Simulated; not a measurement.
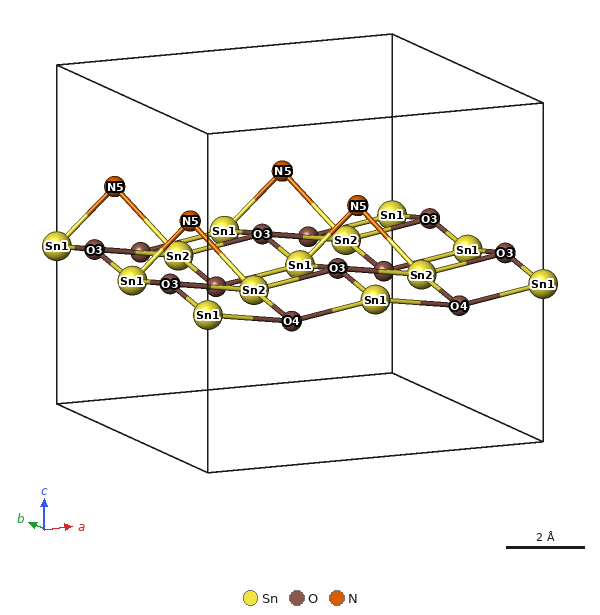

The structure as given in the input (ball-and-stick view of the 2 × 2 repeat of the cell, with the vacuum cut short, seen slightly off an axis; atoms are numbered from 1 in the order of the input). An atom can appear more than once, as a periodic image.

**Geometry relaxation, with input and output: Sn2NO2 (part 1 of 2)**

Sn2NO2 (slab, 5 atoms in the cell), computed with DFT PBE+D3(BJ), scalar-relativistic, plane waves, PAW, PAW set soft_1, spin-polarised.

The input holds or restrains some coordinates. Forces given for the steps count only the free coordinates. Figures and captions count atoms from 1; the log counts them from 0 in places.

Input
```yaml
crystal:
  lattice:
    - [4.7229721344, 0.0, 0.0]
    - [0.0, 4.7229721344, 0.0]
    - [0.0, 0.0, 16.2275003221]
  atoms:
    - { symbol: Sn, position: [0.0, 0.0, 0.2689108042] }
    - { symbol: Sn, position: [0.5, 0.5, 0.2689108042] }
    - { symbol: O, position: [0.0, 0.5, 0.2913264661] }
    - { symbol: O, position: [0.5, 0.0, 0.2464951422] }
    - { symbol: "N", position: [0.3, 0.9, 0.3633584291], spin: 3.0 }
basis:
  ecutwfc: 420
kpoints:
  mp_grid: { grid: [6, 6, 1] }
hamiltonian:
  xc: pbe
  pseudopotentials: { kind: paw, paw: { folder: soft_1 } }
  dispersion: d3bj
scf:
  occupations: { method: gaussian, width: 0.05 }
output:
  forces: true
  eigenvalues: true
  populations: true
magnetization:
  spin_polarized: true
relax:
  adjacent_minimum: "off"
  f_tol: 0.025
  max_steps: 16
  constraints: [{ sites: [0, 1, 2, 3] }, { sites: [4], fix: xy }]
efield:
  axis: 3
  dipole_correction: true
  ramp_width: 0.04
```

Hardware: 1 thread of AMD EPYC (Zen 5), 64 GiB of memory available, shared host.

Command:
```bash
dft run input.yaml --threads 1 --pin off --max-ram 3072MiB --backend cpu --events-out ev --progress --plain --runs-dir out
```

Log
```
Engine: dft, x86_64-unknown-linux-gnu
Pseudopotentials: kind: paw
Pseudopotential: Sn, paw, valence charge 14, recommended cutoff 420 eV (normal), [file]
Pseudopotential: O, paw, valence charge 6, recommended cutoff 420 eV (normal), [file]
Pseudopotential: N, paw, valence charge 5, recommended cutoff 420 eV (normal), [file]
Functional definition: PBE
  parameter kappa = 0.804
  parameter beta = 0.06672455060314922
  exchange = pbe_x(kappa = kappa, mu = beta*pi^2/3)
  correlation = pbe_c(beta = beta)
Crystal: 5 atoms, lattice volume = 361.978 Å³
Basis set: ecut = 420 eV, 7079 PW (Γ), exchange–correlation on 64×64×240 points (8 copies of the dense FFT grid, shifted against one another)
Bands: 29, of which v1, the nominal top of the filled ones, is band 23 counted from 1 (22 counted from 0)
Symmetry: 1 space group operations
k-points: 20 of 36 (time reversal used)
Non-local potential: Sn, projectors of the file, l = 0: 2, l = 1: 2, l = 2: 2, l = 3: 1
Non-local potential: O, projectors of the file, l = 0: 2, l = 1: 2, l = 2: 1
Non-local potential: N, projectors of the file, l = 0: 2, l = 1: 2, l = 2: 1
PAW form: soft (Blöchl's): semilocal exchange-correlation on the pseudo side does not see the compensation charge
PAW one-centre angular grid: Sn, 590 points (default); XC on 64 Gauss nodes
PAW one-centre angular grid: O, 110 points (default); XC on 64 Gauss nodes
PAW one-centre angular grid: N, 110 points (default); XC on 64 Gauss nodes
Initial density: superposition of atomic densities (neutral atoms: chi_scale 0, normalization atom)
Starting moments: Σ|m| = 3 μB on 1 of 5 sites
Initial wavefunctions: pseudopotential atomic-orbital guess
Functional: x = pbe(κ = 0.804, μ = 0.2195149727645171), c = pbe(β = 0.06672455060314922)
SCF iter   1: F=—  HF=-13564.823906 eV  |F-HF|=—  |Δ(HF+E_count)|=         —  Δρ=3.44e-2 (↑3.44e-2 ↓3.25e-2)  dr2=1.89e1  dr2_m=3.57e-1  M=2.683 μB ∫|m|=2.743 μB  β_m=0.30  ethr=3.10e-3  p=-0.000 e·Å  D=-2.55e-6 V/Å  ΔV_dip=0.00 eV  dr2_dipole=7.66e-2  V_vac-E_F(+/−)=6.58/6.58 eV  ⟨swp⟩=7.3  Hψ=5510  notcnv=0
efield: sawtooth ramp at fractional position 0.7849 (placed from the atoms, in the widest stretch of the axis that holds none; the zero of the levels goes with the place), width 0.0400; the density the first Hamiltonian is built on has a dipole p = -0.000 e·Å; the dipole correction subtracts the counter field D = -2.55e-6 V/Å, which shifts the + side's vacuum level by +0.00 eV against the − side's; the planar-averaged density in the ramp window peaks in size at 2.0e-6 e/Å³
preconditioner: auto → LDOS  [metal: Δε(μ)=0.017 eV  Ē_g=16.668 eV  σ=0.050 eV  W_gap=0.19  n_scr=48 (ndim 8)  ℏωp=13.1 eV  f_vac=0.689  D(μ)=3.11/eV (n_scr^D=6)]
spin=Collinear: LDOS preconditioning applied to the charge; magnetization (m = ρ↑ − ρ↓) channel mixes plain (no charge-response kernel on spin).
SCF iter   2: F=—  HF=-13562.795094 eV  |F-HF|=—  |Δ(HF+E_count)|=    2.03e0  Δρ=2.41e-2 (↑2.36e-2 ↓2.41e-2)  dr2=1.02e1  dr2_m=3.08e-1  M=2.465 μB ∫|m|=2.547 μB  β_m=0.30  ethr=3.10e-3  p=-0.008 e·Å  D=-4.08e-3 V/Å  ΔV_dip=0.07 eV  dr2_dipole=1.99e-1  V_vac-E_F(+/−)=6.20/6.14 eV  ⟨swp⟩=2.0  Hψ=2061  notcnv=0  defer=66  κ⁻¹=1.0e0(r=1)
preconditioner: auto → Resta (q_TF=auto, 1.927 Å⁻¹)  ε∞=1.6  [insulator: Δε(μ)=0.071 eV  Ē_g=16.475 eV  σ=0.050 eV  W_gap=0.68  n_scr=48 (ndim 8)  ℏωp=13.1 eV  f_vac=0.693  D(μ)=1.97/eV (n_scr^D=4)  ε∞_Penn≈1.6  vacuum switching on, ρ_ref=2.0e-2 e/Å³]
spin=Collinear: Resta preconditioning applied to the charge; magnetization (m = ρ↑ − ρ↓) channel mixes plain (no charge-response kernel on spin).
SCF iter   3: F=—  HF=-13560.838374 eV  |F-HF|=—  |Δ(HF+E_count)|=    1.96e0  Δρ=1.59e-2 (↑1.59e-2 ↓9.38e-3)  dr2=2.31e0  dr2_m=1.81e-1  M=2.491 μB ∫|m|=2.575 μB  β_m=0.30  ethr=3.10e-3  p=-0.305 e·Å  D=-1.53e-1 V/Å  ΔV_dip=2.48 eV  dr2_dipole=2.86e-1  V_vac-E_F(+/−)=6.15/3.67 eV  ⟨swp⟩=5.2  Hψ=3051  notcnv=0  defer=66  κ⁻¹=1.0e-1(r=2)
SCF iter   4: F=—  HF=-13560.665031 eV  |F-HF|=—  |Δ(HF+E_count)|=   1.73e-1  Δρ=1.30e-2 (↑1.01e-2 ↓1.30e-2)  dr2=4.06e-1  dr2_m=2.36e-1  M=2.061 μB ∫|m|=2.208 μB  β_m=0.30  ethr=3.10e-3  p=-0.186 e·Å  D=-9.32e-2 V/Å  ΔV_dip=1.51 eV  dr2_dipole=4.98e-3  V_vac-E_F(+/−)=5.71/4.20 eV  ⟨swp⟩=2.4  Hψ=1694  notcnv=0  defer=64  κ⁻¹=7.1e-3(r=3)
SCF iter   5: F=—  HF=-13560.767704 eV  |F-HF|=—  |Δ(HF+E_count)|=   1.03e-1  Δρ=7.88e-3 (↑6.04e-3 ↓7.88e-3)  dr2=1.30e-1  dr2_m=1.28e-1  M=2.069 μB ∫|m|=2.204 μB  β_m=0.30  ethr=9.02e-4  p=-0.183 e·Å  D=-9.13e-2 V/Å  ΔV_dip=1.48 eV  dr2_dipole=2.65e-3  V_vac-E_F(+/−)=5.88/4.39 eV  ⟨swp⟩=2.5  Hψ=1674  notcnv=0  defer=64  κ⁻¹=3.3e-3(r=4)
SCF iter   6: F=—  HF=-13560.819339 eV  |F-HF|=—  |Δ(HF+E_count)|=   5.16e-2  Δρ=5.41e-3 (↑5.41e-3 ↓5.06e-3)  dr2=2.19e-2  dr2_m=8.50e-2  M=2.026 μB ∫|m|=2.158 μB  β_m=0.30  ethr=2.90e-4  p=-0.200 e·Å  D=-1.00e-1 V/Å  ΔV_dip=1.62 eV  dr2_dipole=1.57e-4  V_vac-E_F(+/−)=5.88/4.25 eV  ⟨swp⟩=2.7  Hψ=1708  notcnv=0  defer=62  κ⁻¹=1.9e-3(r=5)
SCF iter   7: F=—  HF=-13560.852829 eV  |F-HF|=—  |Δ(HF+E_count)|=   3.35e-2  Δρ=4.85e-3 (↑4.78e-3 ↓4.85e-3)  dr2=1.32e-2  dr2_m=7.28e-2  M=1.915 μB ∫|m|=2.055 μB  β_m=0.30  ethr=4.88e-5  p=-0.204 e·Å  D=-1.02e-1 V/Å  ΔV_dip=1.66 eV  dr2_dipole=1.00e-4  V_vac-E_F(+/−)=5.86/4.21 eV  ⟨swp⟩=2.4  Hψ=1919  notcnv=0  defer=59  κ⁻¹=9.8e-5(r=6)
SCF iter   8: F=—  HF=-13560.875336 eV  |F-HF|=—  |Δ(HF+E_count)|=   2.25e-2  Δρ=4.44e-3 (↑3.58e-3 ↓4.44e-3)  dr2=8.28e-3  dr2_m=5.20e-2  M=1.862 μB ∫|m|=2.000 μB  β_m=0.30  ethr=2.92e-5  p=-0.199 e·Å  D=-9.94e-2 V/Å  ΔV_dip=1.61 eV  dr2_dipole=6.49e-4  V_vac-E_F(+/−)=5.90/4.28 eV  ⟨swp⟩=2.2  Hψ=1761  notcnv=0  defer=57  κ⁻¹=2.7e-5(r=7)
SCF iter   9: F=—  HF=-13560.893277 eV  |F-HF|=—  |Δ(HF+E_count)|=   1.79e-2  Δρ=3.94e-3 (↑3.94e-3 ↓3.07e-3)  dr2=1.06e-2  dr2_m=4.00e-2  M=1.778 μB ∫|m|=1.922 μB  β_m=1.20  ethr=1.84e-5  p=-0.213 e·Å  D=-1.07e-1 V/Å  ΔV_dip=1.73 eV  dr2_dipole=1.04e-3  V_vac-E_F(+/−)=5.92/4.19 eV  ⟨swp⟩=2.1  Hψ=1611  notcnv=0  defer=57
Mixer restart at iter 9: flushing history
spin-set hold released at iteration 9 (site moments contracting): the magnetisation degrees of freedom join the quasi-Newton model from the next iteration; the mixer history was flushed
SCF iter  10: F=—  HF=-13560.928433 eV  |F-HF|=—  |Δ(HF+E_count)|=   3.52e-2  Δρ=2.33e-3 (↑2.03e-3 ↓2.33e-3)  dr2=2.37e-2  dr2_m=1.04e-2  M=1.551 μB ∫|m|=1.737 μB  β_m=1.20  ethr=1.84e-5  p=-0.200 e·Å  D=-1.00e-1 V/Å  ΔV_dip=1.62 eV  dr2_dipole=1.69e-3  V_vac-E_F(+/−)=5.89/4.27 eV  ⟨swp⟩=2.5  Hψ=1966  notcnv=0  defer=57  κ⁻¹=1.0e0(r=1)
density mixer auto → broyden: gapped, with many states about μ (density of states about μ 0.81 of a free-electron gas's, 48 screened modes)
SCF iter  11: F=—  HF=-13560.933919 eV  |F-HF|=—  |Δ(HF+E_count)|=   5.49e-3  Δρ=2.46e-3 (↑2.46e-3 ↓1.48e-3)  dr2=1.44e-2  dr2_m=7.53e-3  M=1.447 μB ∫|m|=1.674 μB  β_m=1.20  ethr=1.84e-5  p=-0.210 e·Å  D=-1.05e-1 V/Å  ΔV_dip=1.71 eV  dr2_dipole=4.75e-4  V_vac-E_F(+/−)=5.94/4.23 eV  ⟨swp⟩=2.0  Hψ=1829  notcnv=0  defer=57  κ⁻¹=1.2e-1(r=2)
SCF iter  12: F=—  HF=-13560.938048 eV  |F-HF|=—  |Δ(HF+E_count)|=   4.13e-3  Δρ=1.52e-3 (↑1.52e-3 ↓1.23e-3)  dr2=7.15e-3  dr2_m=1.41e-3  M=1.361 μB ∫|m|=1.624 μB  β_m=1.20  ethr=1.84e-5  p=-0.207 e·Å  D=-1.03e-1 V/Å  ΔV_dip=1.68 eV  dr2_dipole=1.37e-5  V_vac-E_F(+/−)=5.93/4.26 eV  ⟨swp⟩=1.8  Hψ=1542  notcnv=0  defer=57  κ⁻¹=3.0e-2(r=3)
SCF iter  13: F=—  HF=-13560.944612 eV  |F-HF|=—  |Δ(HF+E_count)|=   6.56e-3  Δρ=1.00e-3 (↑1.00e-3 ↓9.26e-4)  dr2=4.02e-3  dr2_m=7.22e-4  M=1.315 μB ∫|m|=1.589 μB  β_m=1.20  ethr=1.59e-5  p=-0.207 e·Å  D=-1.03e-1 V/Å  ΔV_dip=1.68 eV  dr2_dipole=4.70e-5  V_vac-E_F(+/−)=5.94/4.26 eV  ⟨swp⟩=2.0  Hψ=1405  notcnv=0  defer=57  κ⁻¹=6.5e-3(r=4)
SCF iter  14: F=—  HF=-13560.950122 eV  |F-HF|=—  |Δ(HF+E_count)|=   5.51e-3  Δρ=3.37e-4 (↑2.96e-4 ↓3.37e-4)  dr2=5.97e-4  dr2_m=2.87e-5  M=1.226 μB ∫|m|=1.528 μB  β_m=1.20  ethr=8.94e-6  p=-0.208 e·Å  D=-1.04e-1 V/Å  ΔV_dip=1.69 eV  dr2_dipole=8.65e-6  V_vac-E_F(+/−)=5.96/4.27 eV  ⟨swp⟩=2.0  Hψ=1747  notcnv=0  defer=57  κ⁻¹=3.7e-3(r=5)
SCF iter  15: F=—  HF=-13560.950827 eV  |F-HF|=—  |Δ(HF+E_count)|=   7.05e-4  Δρ=1.68e-4 (↑1.48e-4 ↓1.68e-4)  dr2=2.64e-4  dr2_m=1.20e-5  M=1.211 μB ∫|m|=1.517 μB  β_m=1.20  ethr=1.33e-6  p=-0.208 e·Å  D=-1.04e-1 V/Å  ΔV_dip=1.69 eV  dr2_dipole=9.73e-6  V_vac-E_F(+/−)=5.96/4.27 eV  ⟨swp⟩=2.0  Hψ=1586  notcnv=0  defer=57  κ⁻¹=1.9e-3(r=6)
SCF iter  16: F=—  HF=-13560.950968 eV  |F-HF|=—  |Δ(HF+E_count)|=   1.41e-4  Δρ=6.69e-5 (↑6.69e-5 ↓6.17e-5)  dr2=5.41e-5  dr2_m=4.31e-6  M=1.227 μB ∫|m|=1.526 μB  β_m=1.20  ethr=5.87e-7  p=-0.207 e·Å  D=-1.03e-1 V/Å  ΔV_dip=1.68 eV  dr2_dipole=2.79e-6  V_vac-E_F(+/−)=5.96/4.28 eV  ⟨swp⟩=2.0  Hψ=1533  notcnv=0  defer=57  κ⁻¹=2.6e-4(r=7)
SCF iter  17: F=—  HF=-13560.951010 eV  |F-HF|=—  |Δ(HF+E_count)|=   4.21e-5  Δρ=5.43e-5 (↑5.43e-5 ↓2.81e-5)  dr2=8.05e-6  dr2_m=3.78e-6  M=1.224 μB ∫|m|=1.525 μB  β_m=1.20  ethr=3.47e-8  p=-0.207 e·Å  D=-1.04e-1 V/Å  ΔV_dip=1.68 eV  dr2_dipole=2.68e-7  V_vac-E_F(+/−)=5.96/4.28 eV  ⟨swp⟩=14.2  Hψ=6151  notcnv=0  κ⁻¹=7.1e-5(r=8)
SCF iter  18: F=-13560.951037 eV  HF=-13560.951031 eV  |F-HF|=5.93e-6  |Δ(HF+E_count)|=   2.08e-5  Δρ=1.37e-5 (↑1.37e-5 ↓1.25e-5)  dr2=1.16e-6  dr2_m=8.04e-8  M=1.220 μB ∫|m|=1.523 μB  ethr=1.79e-8  p=-0.207 e·Å  D=-1.04e-1 V/Å  ΔV_dip=1.68 eV  dr2_dipole=2.72e-9  V_vac-E_F(+/−)=5.96/4.28 eV  ⟨swp⟩=7.1  Hψ=4575  notcnv=0
SCF 1 converged in 18 iterations: F = -13560.951037 eV  dr2 = 1.16e-6
  greatest PAW one-centre occupation: 0.994 electrons in one spin orbital (limit 2), on the Sn atom at site 1 (counted from 0), in its partial waves of l = 2
relax step   1: F+E_penalty+E_count = -13560.95103700 eV  Δ(F+E_penalty+E_count) = +0.000e0 eV  max|allowed force component| = 6.961e-4 eV/Å  Δτ_max = 0.0000 Å  (18 SCF iters, dr2 threshold 1.56e-5 eV, accepted)
Initial density: handed on by an earlier stage of this run
Starting moments: Σ|m| = 3 μB on 1 of 5 sites; this step starts from the density that it was given
Initial wavefunctions: those handed on with the density
iter 1 solved again at ethr=2.58e-9 eV; its pass at ethr=3.10e-3 eV (dr2=1.16e-6 eV) is discarded
```

Time and hardware: the PBE+D3(BJ) relaxation behind this (5 atoms in its input) needed 32 s of wall time on one thread of AMD EPYC 9R45 (Zen 5). The machine was shared with other jobs. The program was a development build.
